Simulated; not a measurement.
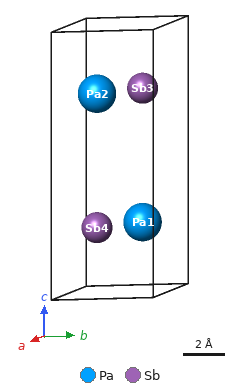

Starting structure of crystalline PaSb (built on the hBN type). Style: spheres-only. Shown: the cell of the calculation, slightly off an axis.

Case: volume 75.848 Å^3/atom.

All numbers below come from an electronic-structure code, DFT PBEsol, scalar-relativistic, plane waves, PAW.

Input file:
```yaml
crystal:
  lattice:
    - [5.1167255716, 0.0, 0.0]
    - [-2.5583627858, 4.4312143292, 0.0]
    - [0.0, 0.0, 13.3810226031]
  atoms:
    - { symbol: Pa, position: [0.3333333333, 0.6666666667, 0.25], spin: 1.61 }
    - { symbol: Pa, position: [0.6666666667, 0.3333333333, 0.75], spin: 1.61 }
    - { symbol: Sb, position: [0.3333333333, 0.6666666667, 0.75] }
    - { symbol: Sb, position: [0.6666666667, 0.3333333333, 0.25] }
basis:
  ecutwfc: 420
  ecutrho_ratio: 4
kpoints:
  mp_grid: { grid: [8, 8, 4] }
hamiltonian:
  xc: pbesol
scf:
  occupations: { method: gaussian, width: 0.05 }
output:
  forces: true
  stress: true
  eigenvalues: true
  populations: true
magnetization:
  spin_polarized: true
relax:
  f_tol: 0.01
  max_steps: 40
  cell: { stress_tol: 0.1, fix: [volume] }
```

What does the optimiser find from here?

After 1 accepted move (2 points after the start) the energy has fallen by 2.3 meV per atom. All forces vanish by symmetry, so only the cell relaxes. The pressure goes from 0.00 to −0.40 GPa. At 1 point the geometry stayed and the basis and grid were re-selected for the new cell (energy shift of less than 0.05 meV per atom at most each time). No atom moves by more than 0.005 Å relative to the cell. The drawn cell changes at constant volume: a = b 5.117 → 5.149 Å (+0.6 %), c 13.381 → 13.214 Å (−1.2 %). Some distances before and after: Pa1–Sb4 2.954 → 2.973 Å. The space group stays P6_3/mmc (No. 194).

Final geometry:

```
CELL_PARAMETERS angstrom
5.14887 0.00000 0.00000
-2.57444 4.45906 0.00000
0.00000 0.00000 13.21445
ATOMIC_POSITIONS crystal
Pa 0.33333 0.66667 0.25000
Pa 0.66667 0.33333 0.75000
Sb 0.33333 0.66667 0.75000
Sb 0.66667 0.33333 0.25000
```

After the run, drawn alike:

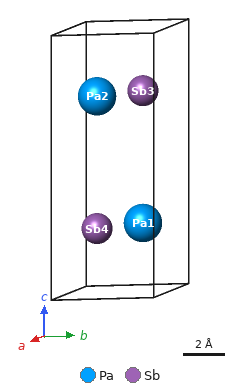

Timing: the PBEsol fixed-volume relaxation behind this (4 atoms in its input) took 60 s of wall time on 4 threads (processor not recorded). The program was a development build.
